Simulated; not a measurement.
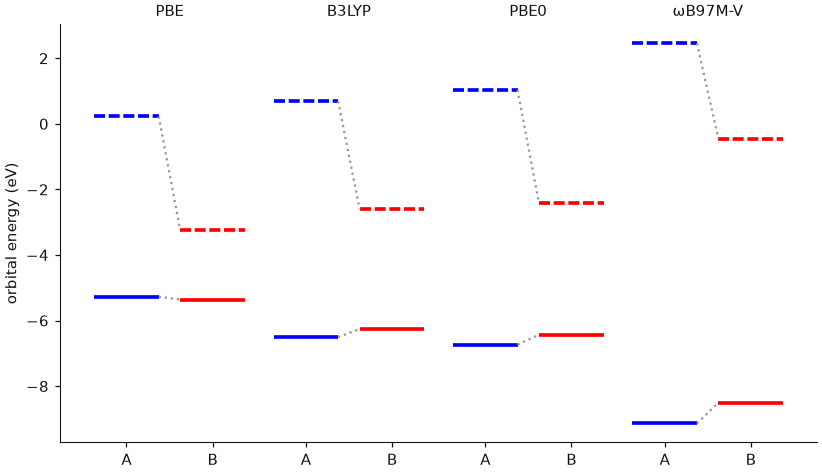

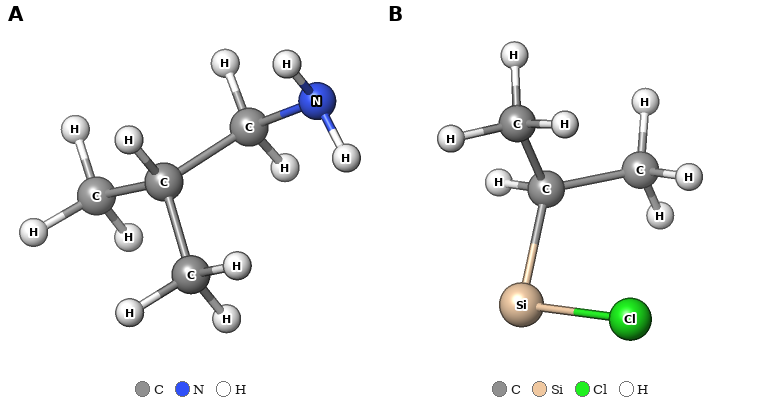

One change: A, C₄H₁₁N (SMILES CC(C)CN), becomes B, C₃H₇ClSi (SMILES CC(C)[Si]Cl). CH₄N (bound through C) on C is replaced by SiCl (bound through Si). HOMO (solid) and LUMO (dashed) computed in def2-TZVPP at PBE0-D4/def2-TZVP geometries, both minima by their frequencies, gas phase. Empty levels above zero depend strongly on the basis.

### What does the change do to HOMO and LUMO?

PBE: the HOMO falls by 0.09 eV, the LUMO falls by 3.46 eV, and the separation goes from 5.50 to 2.12 eV. B3LYP: the HOMO rises by 0.25 eV, the LUMO falls by 3.29 eV, and the separation goes from 7.20 to 3.66 eV. PBE0: the HOMO rises by 0.30 eV, the LUMO falls by 3.46 eV, and the separation goes from 7.77 to 4.01 eV. ωB97M-V: the HOMO rises by 0.63 eV, the LUMO falls by 2.91 eV, and the separation goes from 11.60 to 8.05 eV.

### Do the functionals agree on the effect?

Not on every direction; the HOMO shift lies between −0.09 and 0.63 eV and the LUMO shift between −3.46 and −2.91 eV, while the separations themselves differ by up to 6.1 eV between functionals.

Note: one conformer of each flexible molecule.
